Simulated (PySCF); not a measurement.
# NMR shielding calculation, with input and output: C3H11BFSi2 (charge −1)

System: C3H11BFSi2, charge −1.
Method: GIAO PBE0/pcSseg-1 NMR shielding, non-relativistic, IEF-PCM dichloromethane (PySCF 2.14.0).

The geometry comes from this level: GFN2-xTB, coordinate held. Figures and captions count atoms from 1; the log counts them from 0 in places.

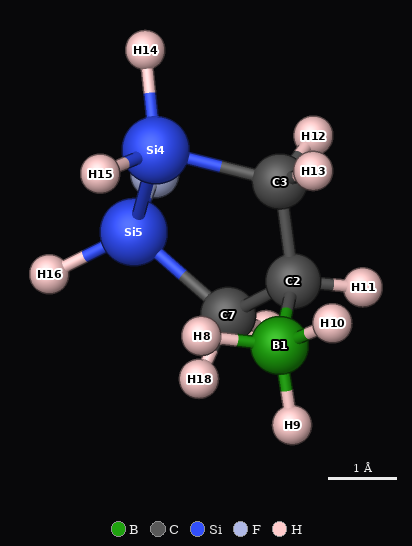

The input geometry (ball-and-stick view, seen at a tilt; atoms are numbered from 1 in the order of the input).

The input
```
{"job": {"kind": "nmr", "xc": "PBE0", "basis": "pcSseg-1", "solvent": "dichloromethane", "every": 2, "pop": false}, "charge": -1, "multiplicity": 1}
B      1.961058    -0.189986     0.632217
C      0.764971    -0.560404    -0.452032
C      0.298364     0.742784    -1.129151
Si    -0.979856     1.646715    -0.066290
Si    -1.956494    -0.351526     0.452208
F     -3.076532    -0.836372    -0.665527
C     -0.356337    -1.341629     0.286578
H      1.484926     0.549010     1.495965
H      2.381462    -1.207061     1.165097
H      2.887918     0.380911     0.074247
H      1.157799    -1.211138    -1.246402
H     -0.183350     0.532042    -2.100830
H      1.178776     1.347783    -1.347573
H     -1.765942     2.593299    -0.905655
H     -0.530321     2.482988     1.049766
H     -2.758108    -0.680197     1.644098
H     -0.547645    -2.298936    -0.216539
H      0.010355    -1.596574     1.281322
```

The first line tells a small driver script what to run in PySCF; the rest is the geometry in Å.

Run on 1 CPU thread, shared host.

Launch command:
```bash
OMP_NUM_THREADS=1 python <driver script> task.json out
```

Log
```
coarse grid: 15504 points
cycle   1  E = -824.0013062430  dE =  3.481e-01  |g| = 7.643e-01  |ddm| = 3.725e+00
cycle   2  E = -823.9065311559  dE =  9.478e-02  |g| = 1.055e+00  |ddm| = 2.103e+00
cycle   3  E = -824.1501734882  dE = -2.436e-01  |g| = 8.864e-02  |ddm| = 1.256e+00
cycle   4  E = -824.1519303479  dE = -1.757e-03  |g| = 2.763e-02  |ddm| = 1.067e-01
cycle   5  E = -824.1521091442  dE = -1.788e-04  |g| = 6.961e-03  |ddm| = 3.323e-02
cycle   6  E = -824.1521194747  dE = -1.033e-05  |g| = 2.718e-03  |ddm| = 1.001e-02
cycle   7  E = -824.1521211601  dE = -1.685e-06  |g| = 2.935e-04  |ddm| = 2.759e-03
final grid: 139384 points
cycle   8  E = -824.1971094479  dE = -3.562e-05  |g| = 6.644e-03  |ddm| = 2.730e-02
cycle   9  E = -824.1970999291  dE =  9.519e-06  |g| = 8.827e-03  |ddm| = 1.685e-02
cycle  10  E = -824.1971214205  dE = -2.149e-05  |g| = 5.764e-04  |ddm| = 9.791e-03
cycle  11  E = -824.1971214913  dE = -7.077e-08  |g| = 1.951e-04  |ddm| = 7.204e-04
cycle  12  E = -824.1971214991  dE = -7.865e-09  |g| = 5.442e-05  |ddm| = 2.099e-04
cycle  13  E = -824.1971214995  dE = -3.818e-10  |g| = 2.052e-05  |ddm| = 6.521e-05
```

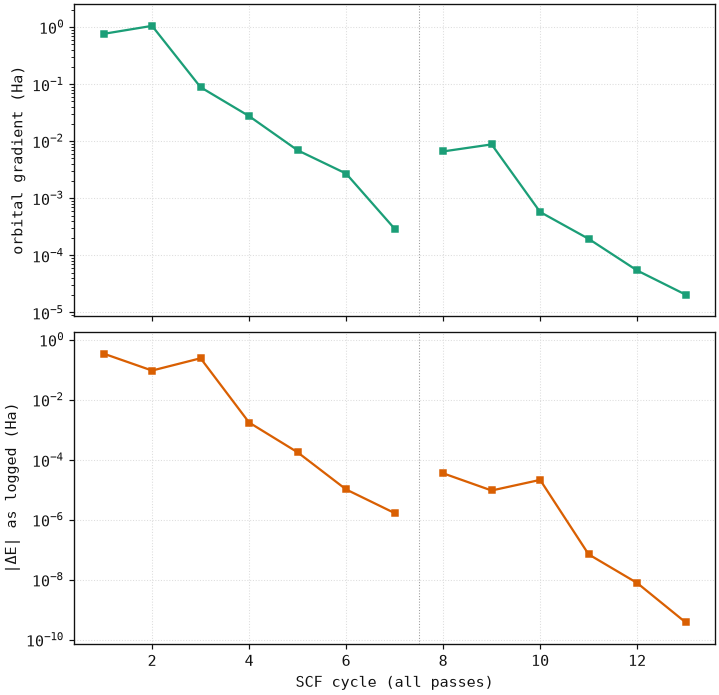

Convergence of the self-consistent field: orbital gradient and size of the energy change against the SCF cycle. The dotted line marks the change from a coarse to the final integration grid. The first 7 cycles use a coarse grid, the final grid takes over at cycle 8, and the field converges after 13 cycles in all.

```
converged SCF energy = -824.1971214995

GIAO shielding tensors (ppm)
atom      isotropic    diamagn.    paramagn.     s11        s22        s33       span
  0 B      129.780     186.594     -56.815    104.651    130.544    154.144     49.493
  1 C      162.553     241.348     -78.795    138.271    164.040    185.348     47.077
  2 C      162.276     252.100     -89.824    142.762    152.628    191.438     48.676
  3 Si     433.138     880.300    -447.162    389.426    417.981    492.007    102.581
  4 Si     285.588     876.573    -590.985    186.871    311.822    358.072    171.201
  5 F      406.261     468.228     -61.967    373.375    399.678    445.730     72.355
  6 C      157.148     253.920     -96.771    143.914    153.013    174.518     30.604
  7 H       31.408      30.948       0.461     28.684     29.927     35.614      6.930
  8 H       31.357      31.654      -0.297     28.451     29.850     35.770      7.319
  9 H       31.371      31.744      -0.373     28.289     29.541     36.283      7.994
 10 H       30.079      31.948      -1.869     24.871     28.900     36.466     11.595
 11 H       30.148      31.605      -1.457     24.693     28.149     37.603     12.911
 12 H       29.956      31.453      -1.497     25.000     28.851     36.017     11.017
 13 H       28.133      28.975      -0.843     24.914     25.290     34.193      9.279
 14 H       28.001      29.258      -1.257     23.878     26.483     33.644      9.766
 15 H       25.768      28.082      -2.315     21.916     25.033     30.354      8.439
 16 H       29.953      30.689      -0.736     24.893     28.133     36.835     11.942
 17 H       30.763      31.564      -0.801     24.662     31.501     36.127     11.465
```

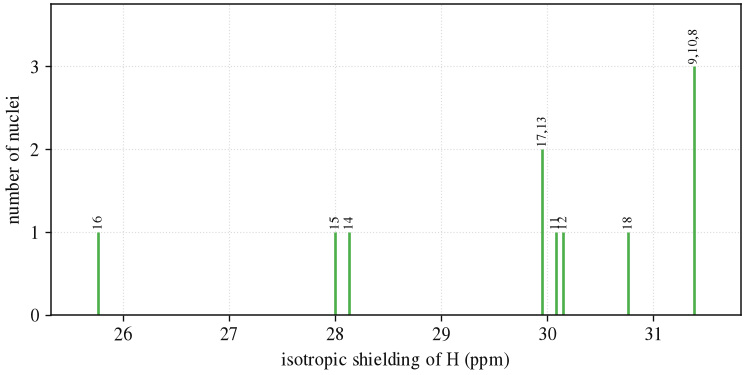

Isotropic shieldings of the hydrogen nuclei in this fixed geometry, labelled by atom number; shielding grows to the right, so chemical shift grows to the left. The least shielded is H16 (25.8 ppm), the most shielded H8 (31.4 ppm).

Summary

- outcome: converged
- total energy: −824.197121 hartree
- HOMO: −6.05 eV
- LUMO: 0.24 eV
- isotropic shielding, B: 129.8 ppm
- isotropic shielding, C: 157.1 to 162.6 ppm
- isotropic shielding, Si: 285.6 to 433.1 ppm
- isotropic shielding, F: 406.3 ppm
- isotropic shielding, H: 25.8 to 31.4 ppm
- wall time: 23 s
- peak memory: 0.92 GiB

Hardware used: one thread of Arm Neoverse V2. The machine was shared with other jobs.
